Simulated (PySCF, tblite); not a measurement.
**C₂HCaO₅+, an ion with solvent molecules: infrared bands, NMR shifts, interaction energy and electronic excitations**

Aim: the infrared bands, NMR shifts, interaction energy and electronic excitations of `[OH][Ca+]` with 2 × `O=C=O`.

Programs: tblite 0.8.0 and PySCF 2.14.0. All values are calculated, for the isolated system unless a continuum is named. Atoms count from 0, parts from 1.

### 1 The system as given

9 atoms, charge 1, multiplicity 1; geometry: rigid parts in contact. Parts: 1 = atoms 0–2, `[OH][Ca+]`, charge 1; 2 = atoms 3–5, `O=C=O`, charge 0; 3 = atoms 6–8, `O=C=O`, charge 0.

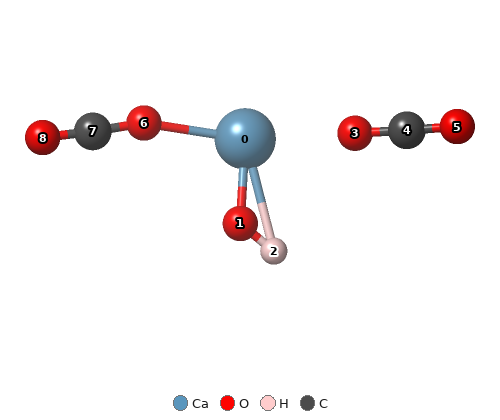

The starting geometry (calcium blue, oxygen red, hydrogen pink, carbon dark grey), atoms numbered.

### 2 Search for minima with GFN2-xTB

Job settings and geometry (Å):

```
{"job": {"kind": "dock", "xc": "GFN2-xTB", "basis": "xTB"}, "charge": 1, "multiplicity": 1, "parts": [{"atoms": "0-2", "charge": 1, "multiplicity": 1}, {"atoms": "3-5", "charge": 0, "multiplicity": 1}, {"atoms": "6-8", "charge": 0, "multiplicity": 1}]}
Ca     0.992293    -0.257681    -1.068561
O     -0.393121     0.482631     0.035753
H     -0.587118     0.168290     0.928653
O      2.407376    -0.896537     0.883646
C      3.044497    -1.276994     1.774957
O      3.682317    -1.646752     2.634011
O      0.389246     0.977581    -2.905702
C     -0.199916     1.677490    -3.621450
O     -0.740955     2.352071    -4.349887
```

Method: GFN2-xTB search for minima from random contacts, gas phase.

Launch:

```bash
$ OMP_NUM_THREADS=1 python cluster_run.py task.json out
```

One launch serves the whole session: the jobs run in the order shown.

The log of the run:

```text
step      E/eV     max force
  0    -687.19167    0.174
  1    -687.19195    0.548
  2    -687.19270    0.230
  3    -687.19368    0.117
  4    -687.19414    0.097
  5    -687.19421    0.364
  6    -687.19493    0.134
  7    -687.19543    0.113
  8    -687.19791    0.230
  9    -687.20374    0.532
 10    -687.21123    0.647
 11    -687.21622    0.435
 12    -687.21875    0.134
 13    -687.21939    0.102
 14    -687.22013    0.135
 15    -687.22086    0.172
 16    -687.22173    0.156
 17    -687.22283    0.163
 18    -687.22487    0.210
 19    -687.22829    0.294
 20    -687.23203    0.345
 21    -687.23456    0.243
 22    -687.23579    0.152
 23    -687.23663    0.142
 24    -687.23777    0.214
 25    -687.23950    0.266
 26    -687.24128    0.173
 27    -687.24224    0.113
 28    -687.24279    0.123
 29    -687.24350    0.115
 30    -687.24539    0.153
 31    -687.24754    0.215
 32    -687.25192    0.351
 33    -687.25409    0.386
 34    -687.25648    0.493
 35    -687.25946    0.276
 36    -687.26085    0.127
 37    -687.26137    0.307
 38    -687.26267    0.125
 39    -687.26294    0.059
 40    -687.26330    0.058
 41    -687.26414    0.070
 42    -687.26576    0.110
 43    -687.26881    0.132
 44    -687.27257    0.208
 45    -687.27663    0.303
 46    -687.28106    0.273
 47    -687.28004    0.737
 48    -687.28614    0.166
 49    -687.28862    0.146
 50    -687.29002    0.629
 51    -687.29327    0.139
 52    -687.29487    0.190
 53    -687.29745    0.589
 54    -687.30040    0.171
 55    -687.30236    0.133
 56    -687.30587    0.269
 57    -687.30689    0.143
 58    -687.30785    0.118
 59    -687.31084    0.157
 60    -687.31372    0.175
 61    -687.31821    0.334
 62    -687.32196    0.513
 63    -687.32475    0.660
 64    -687.32973    0.233
 65    -687.33319    0.168
 66    -687.33553    0.320
 67    -687.33671    0.232
 68    -687.33817    0.179
 69    -687.33990    0.238
 70    -687.34141    0.229
 71    -687.34389    0.170
 72    -687.34404    0.534
 73    -687.34932    0.220
 74    -687.35151    0.279
 75    -687.35273    0.334
 76    -687.35440    0.201
 77    -687.35482    0.133
 78    -687.35530    0.097
 79    -687.35548    0.083
 80    -687.35563    0.041
 81    -687.35569    0.035
 82    -687.35578    0.058
 83    -687.35585    0.061
 84    -687.35592    0.050
 85    -687.35599    0.018
 86    -687.35609    0.047
 87    -687.35624    0.102
 88    -687.35651    0.159
 89    -687.35687    0.195
 90    -687.35727    0.261
 91    -687.35764    0.134
 92    -687.35786    0.036
 93    -687.35788    0.018
 94    -687.35789    0.013

distinct minima (kcal/mol above the one taken): 0.00
binding energy -60.086 kcal/mol
```

Step by step:

```tsv
step	energy from step 0 (eV)	largest force (eV/Å)
0	0.0000	0.1740
3	-0.0020	0.1168
6	-0.0033	0.1346
9	-0.0121	0.5314
12	-0.0271	0.1342
15	-0.0292	0.1716
18	-0.0332	0.2096
21	-0.0429	0.2431
24	-0.0461	0.2135
27	-0.0506	0.1128
30	-0.0537	0.1534
33	-0.0624	0.3861
36	-0.0692	0.1272
39	-0.0713	0.0588
42	-0.0741	0.1101
45	-0.0850	0.3029
48	-0.0945	0.1662
51	-0.1016	0.1391
54	-0.1087	0.1713
57	-0.1152	0.1431
60	-0.1220	0.1750
63	-0.1331	0.6600
66	-0.1439	0.3195
69	-0.1482	0.2389
72	-0.1524	0.5340
75	-0.1611	0.3332
78	-0.1636	0.0966
81	-0.1640	0.0347
84	-0.1642	0.0500
87	-0.1646	0.1020
90	-0.1656	0.2612
93	-0.1662	0.0177
94	-0.1662	0.0122
```

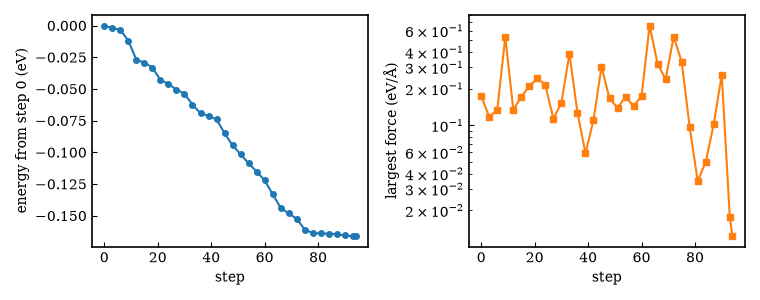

Energy and largest force along the relaxation.

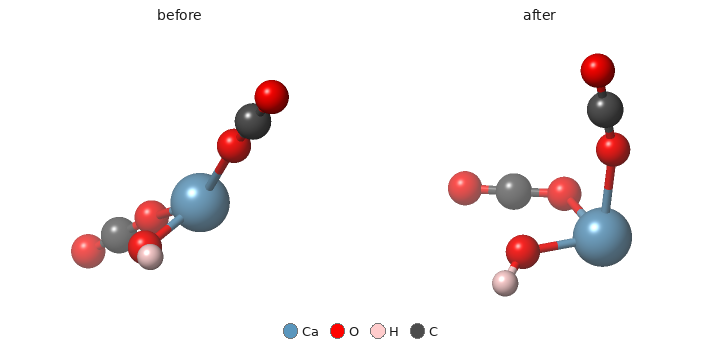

The geometry before (left) and after (right).

Distances of close pairs at the start and the end, largest changes first:

```tsv
bond	before (Å)	after (Å)	change (Å)
Ca0–C7	3.418	2.953	-0.465
Ca0–O3	2.494	2.278	-0.216
Ca0–O6	2.294	2.191	-0.104
Ca0–H2	2.582	2.668	+0.086
Ca0–O1	1.920	1.924	+0.004
O1–H2	0.966	0.964	-0.002
C4–O5	1.132	1.130	-0.002
C7–O8	1.131	1.130	-0.001
```

The start already departs from the parts as drawn, at Ca0–O3, Ca0–O6.

Contacts between the parts in the structure taken on (a selection, picked against the atoms' radii; other short pairs can be missing):

```tsv
atoms	distance (Å)	kind (by distance and angle)	angle (°)
Ca0···O6	2.19	bonding distance	–
Ca0···O3	2.28	bonding distance	–
Ca0···C7	2.95	inside the van der Waals sum	–
```

### 3 Infrared spectrum: GFN2-xTB

Job settings and geometry (Å):

```
{"job": {"kind": "ir", "xc": "GFN2-xTB", "basis": "xTB"}, "charge": 1, "multiplicity": 1, "parts": [{"atoms": "0-2", "charge": 1, "multiplicity": 1}, {"atoms": "3-5", "charge": 0, "multiplicity": 1}, {"atoms": "6-8", "charge": 0, "multiplicity": 1}]}
Ca     0.178442    -1.183736    -0.980399
O     -0.703413     0.355883    -0.236039
H     -1.524291     0.453423     0.259631
O      2.132700    -0.981713     0.173076
C      2.927103    -0.643106     0.948193
O      3.709052    -0.319599     1.696702
O      0.906692     0.184635    -2.528254
C      0.614001     1.307534    -2.505663
O      0.354334     2.406780    -2.515827
```

Method: GFN2-xTB harmonic vibrations, gas phase.

The log of the run:

```text
mode    cm-1     km/mol
  1      17.9      1.65
  2      26.1      0.26
  3      46.4      0.88
  4      53.6      2.16
  5      83.7      0.71
  6     109.0      9.71
  7     125.8     30.30
  8     142.1     22.42
  9     199.1      6.88
 10     284.4    193.49
 11     435.8     17.78
 12     584.5     42.94
 13     590.2     54.63
 14     591.6     74.82
 15     597.2     58.31
 16     643.7    183.17
 17    1407.1     18.52
 18    1411.4     26.70
 19    2540.0   1065.84
 20    2566.8   1052.93
 21    3550.9     76.51
```

The strongest bands and the atoms that carry them:

```tsv
cm⁻¹	km/mol	atoms
284	193.5	H2 88 %
592	74.8	C4 69 %, O5 13 %, O3 13 %
644	183.2	H2 89 %
2540	1065.8	C7 58 %, C4 15 %, O8 14 %
2567	1052.9	C4 58 %, C7 15 %, O5 14 %
3551	76.5	H2 94 %
```

Strongest bands of the parts alone (cm⁻¹, km/mol): part 1: 417 (12), 670 (277), 3319 (173); part 2: 600 (69), 601 (69), 2594 (1047); part 3: 600 (69), 601 (69), 2594 (1047).

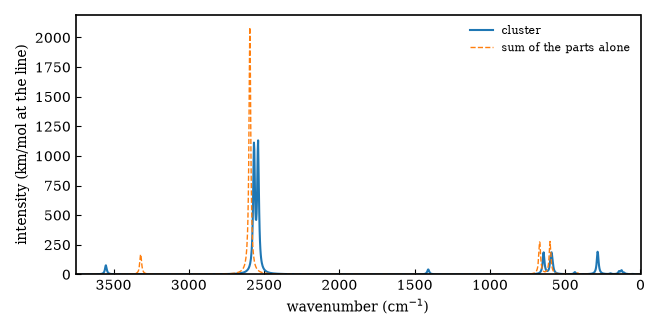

Infrared spectrum, unscaled, lines 14 cm⁻¹ wide, with the parts alone dashed.

On forming the cluster at 298.15 K and 1 atm (harmonic, kcal/mol): zero-point energy +1.66, all enthalpy terms beyond the electronic energy +2.10, −TΔS +16.39.

### 4 Geometry optimisation at PBE0-D3(BJ)/def2-SVP

Job settings and geometry (Å):

```
{"job": {"xc": "PBE0", "basis": "def2-SVP", "d3": "d3bj", "grid": 2, "kind": "geom", "shake": 0.01}, "charge": 1, "multiplicity": 1, "parts": [{"atoms": "0-2", "charge": 1, "multiplicity": 1}, {"atoms": "3-5", "charge": 0, "multiplicity": 1}, {"atoms": "6-8", "charge": 0, "multiplicity": 1}]}
Ca     0.198851    -1.209293    -0.976218
O     -0.709091     0.351356    -0.238195
H     -1.544491     0.451104     0.250979
O      2.165930    -0.979455     0.169550
C      2.924290    -0.649786     0.937642
O      3.705144    -0.314780     1.694316
O      0.916270     0.182637    -2.528011
C      0.629459     1.312985    -2.510715
O      0.352505     2.412185    -2.496476
```

The log of the run:

```text
step   0  E = -1129.37352889  max force = 0.068474
step   1  E = -1129.38561127  max force = 0.014065
step   2  E = -1129.38723054  max force = 0.008901
step   3  E = -1129.39022398  max force = 0.005849
step   4  E = -1129.39074825  max force = 0.003695
step   5  E = -1129.39117220  max force = 0.003204
step   6  E = -1129.39143514  max force = 0.002856
step   7  E = -1129.39162713  max force = 0.002631
step   8  E = -1129.39176879  max force = 0.001542
step   9  E = -1129.39195945  max force = 0.001357
step  10  E = -1129.39218781  max force = 0.001746
step  11  E = -1129.39247804  max force = 0.001973
step  12  E = -1129.39283881  max force = 0.001898
step  13  E = -1129.39336709  max force = 0.001598
step  14  E = -1129.39393824  max force = 0.001654
step  15  E = -1129.39432489  max force = 0.001374
step  16  E = -1129.39434072  max force = 0.001003
step  17  E = -1129.39417293  max force = 0.002512
step  18  E = -1129.39434761  max force = 0.001641
step  19  E = -1129.39441985  max force = 0.001411
step  20  E = -1129.39449889  max force = 0.000879
step  21  E = -1129.39451969  max force = 0.000705
step  22  E = -1129.39457555  max force = 0.000918
step  23  E = -1129.39460955  max force = 0.000869
step  24  E = -1129.39460400  max force = 0.000562
step  25  E = -1129.39461746  max force = 0.000695
step  26  E = -1129.39462128  max force = 0.000874
step  27  E = -1129.39462383  max force = 0.000939
step  28  E = -1129.39462695  max force = 0.001249
step  29  E = -1129.39463835  max force = 0.000889
step  30  E = -1129.39464582  max force = 0.000403
optimisation converged
```

Wall time 4.6 min (1 thread of Arm Neoverse V1, shared host); peak memory 0.61 GiB.

The steps of the relaxation: (the energy doesn't fall at every step)

```tsv
step	energy from step 0 (eV)	largest force component (eV/Å)
0	0.0000	3.5211
1	-0.3288	0.7233
2	-0.3728	0.4577
3	-0.4543	0.3008
4	-0.4686	0.1900
5	-0.4801	0.1648
6	-0.4873	0.1469
7	-0.4925	0.1353
8	-0.4963	0.0793
9	-0.5015	0.0698
10	-0.5077	0.0898
11	-0.5156	0.1015
12	-0.5254	0.0976
13	-0.5398	0.0822
14	-0.5554	0.0851
15	-0.5659	0.0707
16	-0.5663	0.0516
17	-0.5618	0.1292
18	-0.5665	0.0844
19	-0.5685	0.0726
20	-0.5706	0.0452
21	-0.5712	0.0363
22	-0.5727	0.0472
23	-0.5736	0.0447
24	-0.5735	0.0289
25	-0.5738	0.0357
26	-0.5740	0.0449
27	-0.5740	0.0483
28	-0.5741	0.0642
29	-0.5744	0.0457
30	-0.5746	0.0207
```

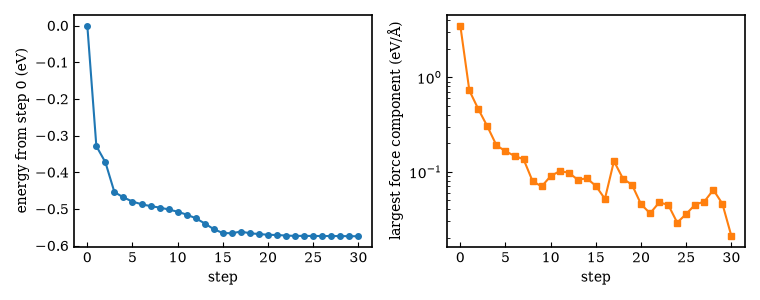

Energy and force, step by step.

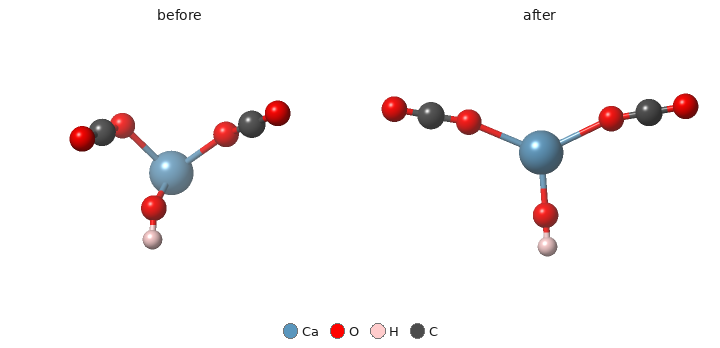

Before and after, at one scale.

Distances of close pairs at the start and the end, largest changes first:

```tsv
bond	before (Å)	after (Å)	change (Å)
Ca0–C7	2.984	3.557	+0.573
Ca0–O6	2.205	2.402	+0.198
Ca0–O3	2.288	2.395	+0.107
O3–C4	1.129	1.176	+0.047
Ca0–O1	1.951	1.921	-0.029
O1–H2	0.973	0.960	-0.013
O6–C7	1.166	1.176	+0.010
C7–O8	1.134	1.142	+0.009
```

The end geometry stands in the next job.

```tsv
at the end point	value
point group (found at 0.08 Å tolerance)	C1
rotational constants (GHz, main isotopes)	3.120, 0.479, 0.417
```

Contacts at the end point (a selection, picked against the atoms' radii; other short pairs can be missing):

```tsv
atoms	distance (Å)	kind (by distance and angle)	angle (°)
Ca0···O3	2.40	bonding distance	–
Ca0···O6	2.40	bonding distance	–
```

Against the parts relaxed at this level the binding energy is -39.33 kcal/mol, without counterpoise.

### 5 Nuclear shieldings: PBE0/pcSseg-1

Job settings and geometry (Å):

```
{"job": {"kind": "nmr", "xc": "PBE0", "basis": "pcSseg-1"}, "charge": 1, "multiplicity": 1, "parts": [{"atoms": "0-2", "charge": 1, "multiplicity": 1}, {"atoms": "3-5", "charge": 0, "multiplicity": 1}, {"atoms": "6-8", "charge": 0, "multiplicity": 1}]}
Ca     0.695792    -0.028564    -0.611680
O     -0.915845    -0.158974     0.425888
H     -1.725337    -0.223650     0.937388
O      2.612477    -0.714235     0.649239
C      3.322785    -1.076862     1.513471
O      4.019765    -1.427292     2.348113
O      0.532484     1.110988    -2.719990
C      0.204267     1.734812    -3.661213
O     -0.107497     2.340627    -4.578303
```

With the program's defaults for keys left out, this is: GIAO PBE0/pcSseg-1 NMR shielding, non-relativistic, gas phase.

The log of the run:

```text
coarse grid: 10648 points
cycle   1  E = -1129.1987674812  dE =  1.723e+00  |g| = 1.493e+00  |ddm| = 3.441e+00
cycle   2  E = -1127.6156048700  dE =  1.583e+00  |g| = 3.180e+00  |ddm| = 2.149e+00
cycle   3  E = -1129.5571689991  dE = -1.942e+00  |g| = 5.413e-01  |ddm| = 1.667e+00
cycle   4  E = -1129.6077946859  dE = -5.063e-02  |g| = 2.276e-01  |ddm| = 3.709e-01
cycle   5  E = -1129.6149548783  dE = -7.160e-03  |g| = 9.547e-02  |ddm| = 1.278e-01
cycle   6  E = -1129.6163930491  dE = -1.438e-03  |g| = 3.474e-02  |ddm| = 5.607e-02
cycle   7  E = -1129.6166133793  dE = -2.203e-04  |g| = 5.444e-03  |ddm| = 1.880e-02
cycle   8  E = -1129.6166187902  dE = -5.411e-06  |g| = 6.344e-04  |ddm| = 2.669e-03
final grid: 96904 points
cycle   9  E = -1129.7014423715  dE = -8.352e-06  |g| = 1.645e-02  |ddm| = 1.792e-02
cycle  10  E = -1129.7013565384  dE =  8.583e-05  |g| = 2.779e-02  |ddm| = 1.790e-02
cycle  11  E = -1129.7014851201  dE = -1.286e-04  |g| = 2.712e-03  |ddm| = 1.195e-02
cycle  12  E = -1129.7014863757  dE = -1.256e-06  |g| = 7.119e-04  |ddm| = 1.495e-03
cycle  13  E = -1129.7014864650  dE = -8.921e-08  |g| = 1.203e-04  |ddm| = 3.731e-04
cycle  14  E = -1129.7014864664  dE = -1.393e-09  |g| = 8.480e-05  |ddm| = 9.321e-05
cycle  15  E = -1129.7014864676  dE = -1.293e-09  |g| = 9.991e-06  |ddm| = 4.328e-05
cycle  16  E = -1129.7014864677  dE = -1.819e-11  |g| = 3.364e-06  |ddm| = 6.675e-06
converged SCF energy = -1129.7014864677

GIAO shielding tensors (ppm)
atom      isotropic    diamagn.    paramagn.     s11        s22        s33       span
  0 Ca    1204.570    1417.872    -213.302   1097.499   1180.777   1335.435    237.936
  1 O      153.089     394.708    -241.619     21.566     24.524    413.177    391.611
  2 H       30.423      31.393      -0.970     21.708     22.414     47.147     25.439
  3 O      239.266     398.499    -159.233    151.071    152.828    413.900    262.830
  4 C       55.026     259.849    -204.823    -60.310    -59.747    285.135    345.445
  5 O      176.103     395.624    -219.521     58.235     58.688    411.387    353.152
  6 O      240.016     398.563    -158.548    151.583    153.016    415.447    263.864
  7 C       55.173     259.730    -204.557    -60.152    -59.682    285.352    345.504
  8 O      176.241     395.557    -219.316     58.197     58.550    411.975    353.778

== part 1 alone, relaxed ==
coarse grid: 4136 points
cycle   1  E = -752.7173623588  dE =  2.860e-01  |g| = 9.517e-01  |ddm| = 2.563e+00
cycle   2  E = -751.0441565333  dE =  1.673e+00  |g| = 2.913e+00  |ddm| = 1.767e+00
cycle   3  E = -752.8864419844  dE = -1.842e+00  |g| = 2.199e-01  |ddm| = 1.448e+00
cycle   4  E = -752.8958031648  dE = -9.361e-03  |g| = 6.234e-02  |ddm| = 2.047e-01
cycle   5  E = -752.8964652944  dE = -6.621e-04  |g| = 1.331e-02  |ddm| = 3.311e-02
cycle   6  E = -752.8965040459  dE = -3.875e-05  |g| = 2.235e-03  |ddm| = 7.240e-03
cycle   7  E = -752.8965048628  dE = -8.169e-07  |g| = 5.268e-04  |ddm| = 1.068e-03
final grid: 29656 points
cycle   8  E = -752.9035923743  dE = -3.494e-06  |g| = 6.027e-03  |ddm| = 6.162e-03
cycle   9  E = -752.9035743488  dE =  1.803e-05  |g| = 1.149e-02  |ddm| = 8.000e-03
cycle  10  E = -752.9035986786  dE = -2.433e-05  |g| = 4.495e-04  |ddm| = 5.453e-03
cycle  11  E = -752.9035987061  dE = -2.749e-08  |g| = 4.282e-05  |ddm| = 2.639e-04
cycle  12  E = -752.9035987066  dE = -4.420e-10  |g| = 1.171e-05  |ddm| = 4.376e-05
converged SCF energy = -752.9035987066

GIAO shielding tensors (ppm)
atom      isotropic    diamagn.    paramagn.     s11        s22        s33       span
  0 Ca    1255.725    1416.353    -160.627   1172.841   1172.846   1421.489    248.648
  1 O      108.742     393.907    -285.165    -45.453    -45.436    417.114    462.567
  2 H       29.888      29.614       0.274     21.760     21.760     46.143     24.383

== part 2 alone, relaxed ==
coarse grid: 3264 points
cycle   1  E = -188.2087314517  dE =  6.324e-01  |g| = 8.346e-01  |ddm| = 1.694e+00
cycle   2  E = -187.9848189964  dE =  2.239e-01  |g| = 1.429e+00  |ddm| = 9.261e-01
cycle   3  E = -188.3331295165  dE = -3.483e-01  |g| = 2.476e-02  |ddm| = 5.903e-01
cycle   4  E = -188.3332184316  dE = -8.892e-05  |g| = 9.553e-03  |ddm| = 2.006e-02
cycle   5  E = -188.3332363807  dE = -1.795e-05  |g| = 1.715e-03  |ddm| = 6.241e-03
cycle   6  E = -188.3332368168  dE = -4.361e-07  |g| = 1.948e-04  |ddm| = 7.256e-04
final grid: 33624 points
cycle   7  E = -188.3727971699  dE =  6.748e-06  |g| = 1.137e-02  |ddm| = 1.078e-02
cycle   8  E = -188.3727605691  dE =  3.660e-05  |g| = 1.866e-02  |ddm| = 1.177e-02
cycle   9  E = -188.3728181538  dE = -5.758e-05  |g| = 4.179e-04  |ddm| = 7.484e-03
cycle  10  E = -188.3728181889  dE = -3.506e-08  |g| = 4.921e-05  |ddm| = 2.623e-04
cycle  11  E = -188.3728181885  dE =  4.233e-10  |g| = 6.918e-05  |ddm| = 5.319e-05
cycle  12  E = -188.3728181893  dE = -8.779e-10  |g| = 1.756e-06  |ddm| = 3.223e-05
converged SCF energy = -188.3728181893

GIAO shielding tensors (ppm)
atom      isotropic    diamagn.    paramagn.     s11        s22        s33       span
  0 O      209.840     397.804    -187.964    107.538    107.539    414.444    306.906
  1 C       52.626     260.556    -207.930    -63.904    -63.904    285.687    349.591
  2 O      209.839     397.804    -187.965    107.536    107.537    414.444    306.908
```

Wall time 20 s (1 thread of Arm Neoverse V1, shared host); peak memory 0.71 GiB.

The references, computed at this level on geometries of the same kind, shield at (ppm): ¹H TMS 31.27, ¹³C TMS 184.4, ¹⁷O H2O 334.6. Their shielding less the atom's gives the shift. The references are single molecules in the gas phase, so shifts against H2O, NH3, PH3, H3PO4 or CFCl3 are not on the usual liquid scales and can be off by tens of ppm.

```tsv
atoms	environment	σ (ppm)	δ (ppm)
C4	carbon bonded to 2 O	55.0	129.4
C7	carbon bonded to 2 O	55.2	129.2
H2	hydrogen on an oxygen bonded to Ca	30.42	0.84
Ca0	Ca bonded to 3 O	1205	–
O1	oxygen bonded to Ca, H	153.1	181.5
O5	oxygen bonded to C	176.1	158.5
O8	oxygen bonded to C	176.2	158.3
O3	oxygen bonded to C, Ca	239.3	95.3
O6	oxygen bonded to C, Ca	240.0	94.5
```

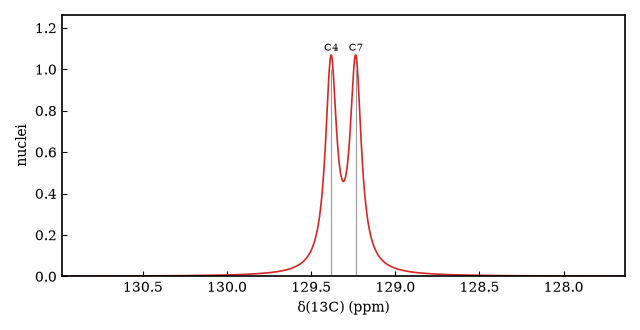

¹³C lines at the computed shifts, without couplings. Lines are broadened to a width of 0.08 ppm (Lorentzian).

The run also stored atomic charges by several schemes (e):

```tsv
atoms	Mulliken	IAO	Hirshfeld	ESP fit
Ca0	1.36	1.87	0.90	1.56
O1	-0.73	-1.31	-0.50	-1.21
O3	-0.51	-0.47	-0.13	-0.54
C4	0.78	0.75	0.41	0.86
O5	-0.21	-0.24	-0.06	-0.27
O6	-0.51	-0.47	-0.13	-0.54
C7	0.78	0.75	0.41	0.86
O8	-0.21	-0.24	-0.06	-0.27
```

IAO charges:

```tsv
atom	value (e)
Ca0	1.87
O1	-1.31
H2	0.37
O3	-0.47
C4	0.75
O5	-0.24
O6	-0.47
C7	0.75
O8	-0.24
```

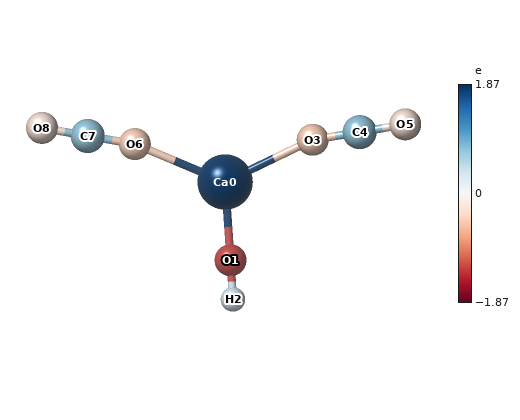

IAO charges, as colours on the atoms.

Mayer bond orders: Ca0–O1 0.89, O3–C4 1.80, C4–O5 2.22, O6–C7 1.80, C7–O8 2.22, Ca0–O3 0.10, Ca0–O6 0.10.

What binding changes (parts relaxed alone, same level, their own basis):

```tsv
atom	σ alone (ppm)	σ in the cluster	shift on binding (ppm)
Ca0	1255.73	1204.57	+51.15
O1	108.74	153.09	-44.35
O5	209.84	176.10	+33.74
O8	209.84	176.24	+33.60
O6	209.84	240.02	-30.18
H2	29.89	30.42	-0.54
```

(Continued in part 2 of 3.)
